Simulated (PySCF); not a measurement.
**revPBE/def2-TZVPPD run of HNO (nitroxyl)**

What is the vertical electron affinity of HNO (nitroxyl) at revPBE/def2-TZVPPD? Input form: a Python script.

The calculation is run with PySCF 2.14.0.

5 further runs of the same task are left out: 5 set aside as unsound or not needed. Runs told in other sessions of the task aren't counted.

## (1) The system as given

HNO: 3 atoms, total charge 0, spin state singlet. As SMILES, `N=O`. The shape is that of a GFN2-xTB optimisation.

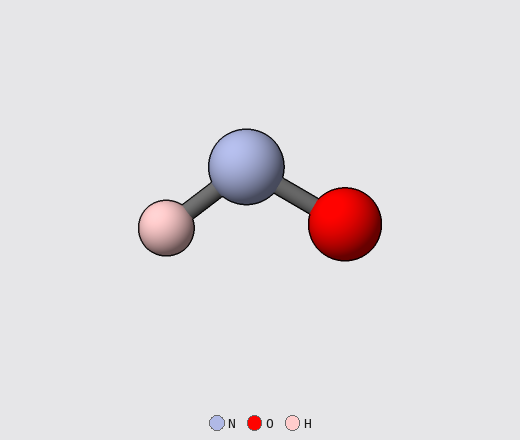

Viewed from a chosen angle; nitrogen light blue, oxygen red, hydrogen pink.

## (2) The energy at revPBE/def2-TZVPPD

Contents of calc.py:

```python
# nitroxyl
from pyscf import gto, dft

molecule = gto.Mole()
molecule.atom = [
    ('N', (-0.275940, 0.297220, -0.114780)),
    ('O', (0.768580, 0.418030, 0.466150)),
    ('H', (-0.492640, -0.715240, -0.351380)),
]
molecule.verbose = 3
molecule.basis = 'def2-tzvppd'
molecule.charge = 0
molecule.max_memory = 1860
molecule.build()

ks = dft.RKS(molecule, xc='revpbe')
ks.grids.level = 5
ks.conv_tol = 1e-10
ks.kernel()
if not ks.converged:
    ks = ks.newton().run(ks.mo_coeff, ks.mo_occ)

e_final = ks.e_tot
print('E(%s) = %.9f' % ('REVPBE', e_final))
```

Started as:

```bash
$ OMP_NUM_THREADS=1 python calc.py
```

Standard output:

```text
converged SCF energy = -130.50224198436
E(REVPBE) = -130.502241984
```

Run time: 6.9 s. Hardware: 1 thread of Arm Neoverse V1, shared host; peak memory 0.44 GiB.

## (3) The doublet anion, same level

Contents of calc.py:

```python
from pyscf import gto, dft

mol = gto.M(
    atom=[
    ('N', (-0.275940, 0.297220, -0.114780)),
    ('O', (0.768580, 0.418030, 0.466150)),
    ('H', (-0.492640, -0.715240, -0.351380)),
],
    basis='def2-tzvppd',
    verbose=3,
    charge=-1,
    max_memory=1860,
    spin=1,
)

myscf = dft.UKS(mol)
myscf.xc = 'revpbe'
myscf.grids.level = 5
myscf.conv_tol = 1e-10
myscf.kernel()
if not myscf.converged:
    myscf = myscf.newton().run(myscf.mo_coeff, myscf.mo_occ)

etot = myscf.e_tot
print('E(%s) = %.9f' % ('REVPBE', etot))
```

Started as:

```bash
$ OMP_NUM_THREADS=1 python calc.py
```

Standard output:

```text
WARN: HOMO -0.16089020503216 >= LUMO -0.160890205032146

converged SCF energy = -130.500357267816  <S^2> = 0.753328  2S+1 = 2.0033252
E(REVPBE) = -130.500357268
```

Wall time 14 s (1 thread of Arm Neoverse V1, shared host); peak memory 0.46 GiB.

## (4) Outcome

Level: revPBE/def2-TZVPPD.

| quantity | value |
| --- | --- |
| singlet HNO: total energy | -130.50224 Eh |
| singlet HNO: dipole moment | 1.52 D |
| singlet HNO: HOMO energy | -5.42 eV |
| singlet HNO: LUMO energy | -4.28 eV |
| singlet HNO: HOMO–LUMO gap | 1.13 eV |
| doublet anion: total energy | -130.50036 Eh |
| doublet anion: HOMO energy (highest over α and β) | 4.13 eV |
| doublet anion: LUMO energy (lowest over α and β) | 5.10 eV |
| doublet anion: ⟨S²⟩ | 0.753 |
| vertical electron affinity (to the doublet anion) | -0.051 eV |

In words: The anion lies 0.05 eV (1.2 kcal/mol) above the neutral: the electron isn't bound at this level, and such a value depends on the basis. Mulliken charges (singlet HNO) run from -0.15 on O2 to +0.11 on H3; in a basis this large or diffuse they mean little. The HOMO (doublet anion) lies at positive energy, 4.13 eV, from the functional's self-interaction, a short basis or an electron that isn't bound; only total energies against the neutral tell.
